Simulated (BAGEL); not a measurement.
# HF/STO-3G (density fitting with AutoAux) run of MoO3 (molybdenum trioxide)

Aim: the vertical electron affinity of MoO3 (molybdenum trioxide) at HF/STO-3G (density fitting with AutoAux), from 2 runs. 

Program for the calculation: BAGEL 1.2.2.

2 further runs of the same task are left out: 2 that didn't finish.

### Step 1. The system as given

The species is MoO3 (4 atoms), meant as a singlet with charge 0. As SMILES, `[O]=[Mo](=[O])=[O]`. Geometry: relaxed at PBE0-D4/def2-TZVP.

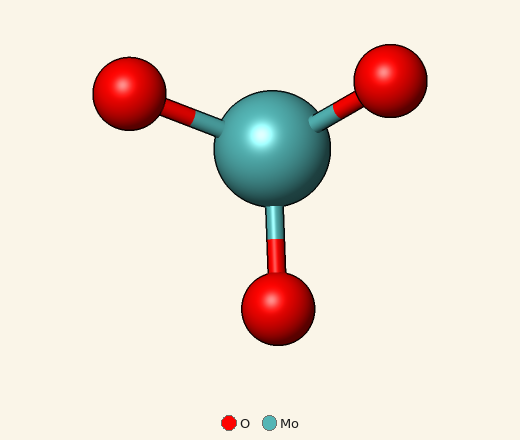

Viewed from a chosen angle; oxygen red, molybdenum teal.

### Step 2. The energy at HF/STO-3G (density fitting with AutoAux)

File input.json:

```json
{ "bagel" : [

{
  "title" : "molecule",
  "basis" : "sto-3g",
  "df_basis" : "sto-3g-autoaux.json",
  "angstrom" : false,
  "geometry" : [
    { "atom" : "O", "xyz" : [ -1.82925489, -0.28308097,  2.38577923 ] },
    { "atom" : "Mo", "xyz" : [ -0.26097118, -0.63589284, -0.37851214 ] },
    { "atom" : "O", "xyz" : [  2.84781727, -1.14819759,  0.16780768 ] },
    { "atom" : "O", "xyz" : [ -0.65233346,  1.95322092, -2.21362518 ] }
  ]
},
{
  "title" : "hf"
},
{
  "title" : "print",
  "file" : "orbitals.molden",
  "orbitals" : true
}

]}
```

The basis set STO-3G is read from a file made from the Basis Set Exchange's data (not shown).

Command:

```bash
$ BAGEL_NUM_THREADS=1 BAGEL input.json > input.out
```

The log of the run:

```text
* using 1 threads per process

  ===============================================================
  ===============================================================

  *** Geometry ***

  { "atom" : "O", "xyz" : [     -1.829255,     -0.283081,      2.385779 ] },
  { "atom" : "Mo", "xyz" : [     -0.260971,     -0.635893,     -0.378512 ] },
  { "atom" : "O", "xyz" : [      2.847817,     -1.148198,      0.167808 ] },
  { "atom" : "O", "xyz" : [     -0.652333,      1.953221,     -2.213625 ] },

  Number of auxiliary basis functions:      537

  Since a DF basis is specified, we compute 2- and 3-index integrals:
    o Being stored without compression. Storage requirement is 0.008 GB

  Number of basis functions:       42
  Number of electrons      :       66

    * METHOD: MOLECULE                             0.13

  *** RHF ***

  === Nuclear Repulsion ===
   351.8158052364

      * DIIS with orbital gradients will be used.

  === RHF iteration (sto-3g) ===
      0      -4156.76485416          0.04233958           0.04
      1      -4153.92865050          0.09976942           0.03
      2      -4157.46747010          0.00737460           0.04
      3      -4157.48650647          0.00265167           0.04
      4      -4157.49092601          0.00091727           0.04
      5      -4157.49248562          0.00040162           0.03
      6      -4157.49269602          0.00023782           0.03
      7      -4157.49274974          0.00013443           0.03
      8      -4157.49280895          0.00005038           0.04
      9      -4157.49281695          0.00001468           0.04
     10      -4157.49281737          0.00000778           0.04
     11      -4157.49281745          0.00000446           0.04
     12      -4157.49281747          0.00000298           0.04
     13      -4157.49281747          0.00000205           0.04
     14      -4157.49281748          0.00000094           0.03
     15      -4157.49281748          0.00000064           0.03
     16      -4157.49281748          0.00000035           0.04
     17      -4157.49281748          0.00000026           0.04
     18      -4157.49281748          0.00000020           0.04
     19      -4157.49281748          0.00000008           0.04
     20      -4157.49281748          0.00000006           0.04
     21      -4157.49281748          0.00000002           0.04
     22      -4157.49281748          0.00000001           0.03
     23      -4157.49281748          0.00000001           0.03
    * SCF iteration converged.

    * Permanent dipole moment:
           (    0.698739,     1.477214,     0.897198) a.u.

    * METHOD: HF                                   0.98

    * METHOD: PRINT                                0.00

  ===============================================================
```

Wall time 1.4 s (1 thread of Intel Xeon 6975P-C (Granite Rapids), shared host); peak memory 0.14 GiB.

### Step 3. The doublet anion

File input.json:

```json
{ "bagel" : [

{
  "title" : "molecule",
  "basis" : "sto-3g",
  "df_basis" : "sto-3g-autoaux.json",
  "geometry" : [
    { "atom" : "O", "xyz" : [    -1.82925489,    -0.28308097,     2.38577923 ] },
    { "atom" : "Mo", "xyz" : [    -0.26097118,    -0.63589284,    -0.37851214 ] },
    { "atom" : "O", "xyz" : [     2.84781727,    -1.14819759,     0.16780768 ] },
    { "atom" : "O", "xyz" : [    -0.65233346,     1.95322092,    -2.21362518 ] }
  ]
},

{
  "title" : "rohf",
  "charge" : -1,
  "nopen" : 1
},

{
  "title" : "print",
  "file" : "orbitals.molden",
  "orbitals" : "true"
}

]}
```

The basis set STO-3G is read from a file made from the Basis Set Exchange's data (not shown).

Command:

```bash
$ BAGEL_NUM_THREADS=1 BAGEL input.json > input.out
```

The log of the run:

```text
* using 1 threads per process

  ===============================================================
  ===============================================================

  *** Geometry ***

  { "atom" : "O", "xyz" : [     -1.829255,     -0.283081,      2.385779 ] },
  { "atom" : "Mo", "xyz" : [     -0.260971,     -0.635893,     -0.378512 ] },
  { "atom" : "O", "xyz" : [      2.847817,     -1.148198,      0.167808 ] },
  { "atom" : "O", "xyz" : [     -0.652333,      1.953221,     -2.213625 ] },

  Number of auxiliary basis functions:      537

  Since a DF basis is specified, we compute 2- and 3-index integrals:
    o Being stored without compression. Storage requirement is 0.008 GB

  Number of basis functions:       42
  Number of electrons      :       66

    * METHOD: MOLECULE                             0.13

  *** Open-shell HF ***

  === Nuclear Repulsion ===
   351.8158052364

      * DIIS with orbital gradients will be used.

  === ROHF iteration (sto-3g) ===
      0      -4156.93408804          0.06782093           0.07
      1      -4156.42828553          0.11608955           0.07
      2      -4156.45505103          0.09483935           0.07
      3      -4157.41776239          0.00879016           0.07
      4      -4157.42421196          0.00068167           0.07
      5      -4157.42449695          0.00023954           0.07
      6      -4157.42454970          0.00009822           0.07
      7      -4157.42456168          0.00005019           0.07
      8      -4157.42456541          0.00002188           0.07
      9      -4157.42456609          0.00000882           0.08
     10      -4157.42456653          0.00000390           0.07
     11      -4157.42456662          0.00000183           0.07
     12      -4157.42456657          0.00000077           0.07
     13      -4157.42456656          0.00000046           0.08
     14      -4157.42456656          0.00000031           0.07
     15      -4157.42456656          0.00000014           0.08
     16      -4157.42456656          0.00000007           0.08
     17      -4157.42456656          0.00000004           0.07
     18      -4157.42456656          0.00000002           0.07
     19      -4157.42456656          0.00000001           0.07
    * SCF iteration converged.

    * S^2 (ROHF) is 0.7500

    * Permanent dipole moment:
           (    0.355675,     0.751782,     0.456717) a.u.

    * METHOD: ROHF                                 1.57

    * METHOD: PRINT                                0.00

  ===============================================================
```

Wall time 2 s (1 thread of Intel Xeon 6975P-C (Granite Rapids), shared host); peak memory 0.14 GiB.

### Step 4. Outcome

At HF/STO-3G (density fitting with AutoAux):

```
                                         quantity           value
                       singlet MoO3: total energy  -4157.49282 Eh
                      singlet MoO3: dipole moment          4.74 D
                        singlet MoO3: HOMO energy        -7.59 eV
                        singlet MoO3: LUMO energy         2.97 eV
                      singlet MoO3: HOMO–LUMO gap        10.56 eV
                      doublet anion: total energy  -4157.42457 Eh
                              doublet anion: ⟨S²⟩           0.750
vertical electron affinity (to the doublet anion)       -1.857 eV
```

What this shows: The anion lies 1.86 eV (43 kcal/mol) above the neutral: the electron isn't bound at this level, and such a value depends on the basis. Without diffuse functions anions come out too high. Hartree–Fock misses the correlation that binds many anions. In a minimal basis such a difference can be off by several eV, whatever the method. Relativity is left out (singlet MoO3) although the molecule holds a heavy atom. Relativity is left out (doublet anion) although the molecule holds a heavy atom.
